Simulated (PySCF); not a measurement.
NMR shielding calculation of C9H14F6

- system: C9H14F6
- method: GIAO revPBE/6-31G* NMR shielding, non-relativistic, gas phase (PySCF 2.14.0)

The geometry comes from this level: GFN1-xTB. Figures and captions count atoms from 1; the log counts them from 0 in places.

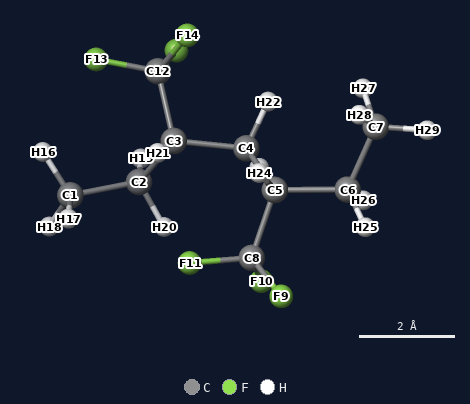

**Figure 1.** The structure as given in the input (ball-and-stick view, seen at a tilt; atoms are numbered from 1 in the order of the input). Bond lengths as drawn: C–C 1.52 to 1.55 Å, C–F 1.34 Å and C–H 1.09 to 1.10 Å.

Summary

| quantity | value |
| --- | --- |
| outcome | converged |
| total energy | −950.131271 hartree |
| HOMO | −7.42 eV |
| LUMO | 1.82 eV |
| dipole moment | 1.35 D |
| isotropic shielding, C | 61.1 to 177.3 ppm |
| isotropic shielding, F | 264.0 to 282.3 ppm |
| isotropic shielding, H | 30.1 to 31.6 ppm |
| hardware | 1 CPU thread, shared host |
| wall time | 94 s |
| peak memory | 1.3 GiB |

Input
```
{"job": {"xc": "revPBE", "basis": "6-31G*", "kind": "nmr", "pop": false}, "charge": 0, "multiplicity": 1}
C     -2.867313    -1.812285     0.765265
C     -1.956779    -1.043226    -0.189438
C     -1.185512     0.093762     0.506940
C      0.082338     0.503058    -0.275557
C      1.388272    -0.028291     0.336356
C      2.621460     0.537343    -0.393263
C      2.848616     2.017728    -0.096578
C      1.435668    -1.549828     0.273520
F      2.623157    -2.024898     0.663326
F      1.211895    -2.006011    -0.965632
F      0.516396    -2.112050     1.073369
C     -2.067436     1.326662     0.650732
F     -3.175090     1.089539     1.359032
F     -1.407888     2.314175     1.277552
F     -2.450118     1.805750    -0.539837
H     -3.644925    -1.169047     1.173722
H     -2.287130    -2.227870     1.589747
H     -3.343344    -2.632668     0.228188
H     -2.542906    -0.623235    -1.012222
H     -1.233033    -1.738919    -0.621020
H     -0.915569    -0.205918     1.525974
H      0.143781     1.593497    -0.297953
H      0.004032     0.162965    -1.311645
H      1.437419     0.239889     1.398815
H      3.502395    -0.025456    -0.072692
H      2.502647     0.384508    -1.470170
H      2.032540     2.629996    -0.480011
H      2.933028     2.183656     0.977970
H      3.773493     2.345125    -0.571213
```

The first line tells a small driver script what to run in PySCF; the rest is the geometry in Å.

Launched with:
```bash
OMP_NUM_THREADS=1 python <driver script> task.json out
```

Log
```
coarse grid: 24976 points
cycle   1  E = -949.8513199557  dE =  1.782e+00  |g| = 1.344e+00  |ddm| = 4.892e+00
cycle   2  E = -949.1988161797  dE =  6.525e-01  |g| = 2.387e+00  |ddm| = 2.496e+00
cycle   3  E = -950.1812412087  dE = -9.824e-01  |g| = 1.791e-01  |ddm| = 1.577e+00
cycle   4  E = -950.1880128843  dE = -6.772e-03  |g| = 7.393e-02  |ddm| = 2.552e-01
cycle   5  E = -950.1892198095  dE = -1.207e-03  |g| = 1.757e-02  |ddm| = 8.454e-02
cycle   6  E = -950.1892874792  dE = -6.767e-05  |g| = 3.964e-03  |ddm| = 2.200e-02
cycle   7  E = -950.1892903332  dE = -2.854e-06  |g| = 1.477e-03  |ddm| = 4.566e-03
final grid: 245704 points
cycle   8  E = -950.1311734260  dE = -1.627e-04  |g| = 2.020e-02  |ddm| = 7.352e-02
cycle   9  E = -950.1310281304  dE =  1.453e-04  |g| = 3.304e-02  |ddm| = 4.839e-02
cycle  10  E = -950.1312693728  dE = -2.412e-04  |g| = 3.075e-03  |ddm| = 3.022e-02
cycle  11  E = -950.1312709546  dE = -1.582e-06  |g| = 7.055e-04  |ddm| = 2.852e-03
cycle  12  E = -950.1312710584  dE = -1.039e-07  |g| = 1.541e-04  |ddm| = 6.786e-04
cycle  13  E = -950.1312710635  dE = -5.092e-09  |g| = 3.300e-05  |ddm| = 1.690e-04
cycle  14  E = -950.1312710637  dE = -1.792e-10  |g| = 1.505e-05  |ddm| = 3.891e-05
```

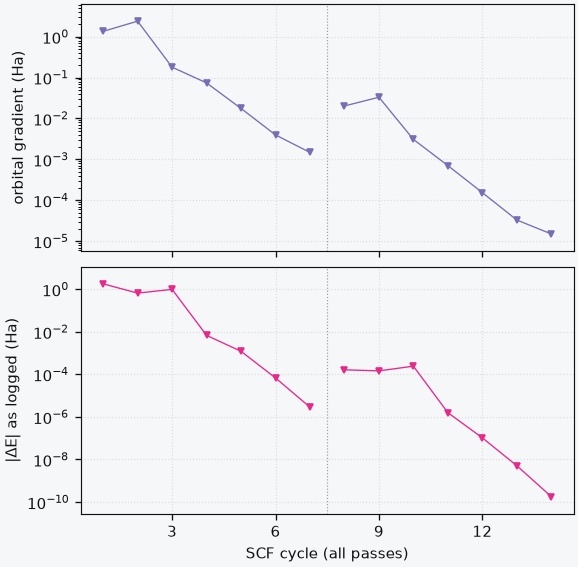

**Figure 2.** Convergence of the self-consistent field: orbital gradient and size of the energy change against the SCF cycle. The dotted line marks the change from a coarse to the final integration grid. The first 7 cycles use a coarse grid, the final grid takes over at cycle 8, and the field converges after 14 cycles in all.

```
converged SCF energy = -950.1312710637

GIAO shielding tensors (ppm)
atom      isotropic    diamagn.    paramagn.     s11        s22        s33       span
  0 C      175.254     246.837     -71.583    162.850    171.261    191.652     28.802
  1 C      162.770     248.218     -85.448    146.638    161.383    180.290     33.652
  2 C      144.817     249.571    -104.754    139.041    145.885    149.524     10.483
  3 C      159.988     252.049     -92.061    143.932    157.748    178.283     34.351
  4 C      142.971     249.235    -106.264    134.788    144.330    149.797     15.009
  5 C      165.313     244.111     -78.797    155.646    162.541    177.753     22.107
  6 C      177.261     246.957     -69.696    164.974    176.199    190.610     25.636
  7 C       62.312     246.162    -183.850     57.193     63.829     65.913      8.720
  8 F      269.822     469.315    -199.493    194.667    276.078    338.720    144.053
  9 F      278.108     478.028    -199.920    197.873    299.279    337.172    139.299
 10 F      263.989     479.393    -215.403    186.231    272.540    333.197    146.966
 11 C       61.149     250.053    -188.904     55.779     62.164     65.504      9.725
 12 F      270.411     470.140    -199.729    202.252    275.062    333.918    131.665
 13 F      268.220     477.964    -209.744    196.722    262.833    345.104    148.382
 14 F      282.278     477.052    -194.774    210.095    287.459    349.279    139.185
 15 H       30.884      29.786       1.098     25.241     31.620     35.790     10.549
 16 H       31.396      30.583       0.814     26.990     31.240     35.959      8.969
 17 H       31.364      28.890       2.475     26.938     28.343     38.812     11.874
 18 H       30.544      32.720      -2.176     27.207     30.306     34.118      6.911
 19 H       30.345      33.896      -3.551     24.984     30.987     35.063     10.079
 20 H       30.336      35.431      -5.096     27.884     30.865     32.259      4.375
 21 H       30.066      35.855      -5.789     23.149     32.406     34.642     11.493
 22 H       31.046      35.870      -4.824     28.152     31.724     33.262      5.109
 23 H       30.502      34.163      -3.661     28.721     30.344     32.440      3.719
 24 H       30.325      30.224       0.101     23.783     31.990     35.202     11.419
 25 H       31.052      31.212      -0.160     26.796     31.236     35.123      8.327
 26 H       31.151      30.863       0.288     25.983     32.003     35.466      9.483
 27 H       31.628      30.111       1.516     27.846     29.766     37.271      9.424
 28 H       31.177      28.435       2.743     26.502     28.575     38.455     11.953
```

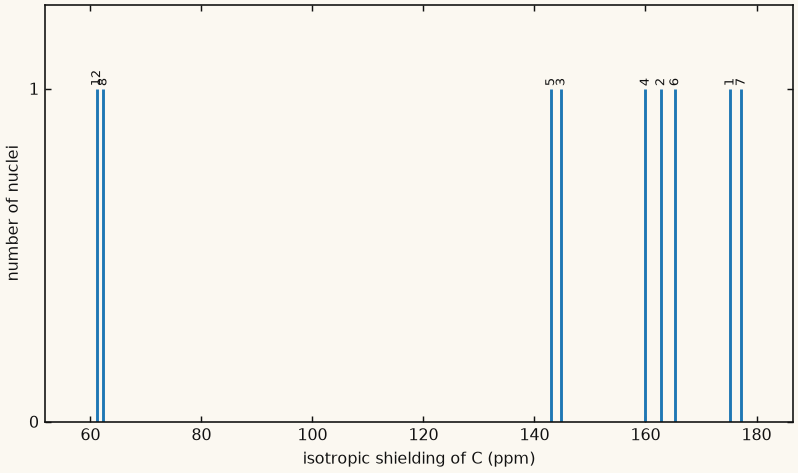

**Figure 3.** Isotropic shieldings of the carbon nuclei in this fixed geometry, labelled by atom number; shielding grows to the right, so chemical shift grows to the left. The least shielded is C12 (61.1 ppm), the most shielded C7 (177.3 ppm).

Hardware used: one thread of Arm Neoverse V2. The machine was shared with other jobs.
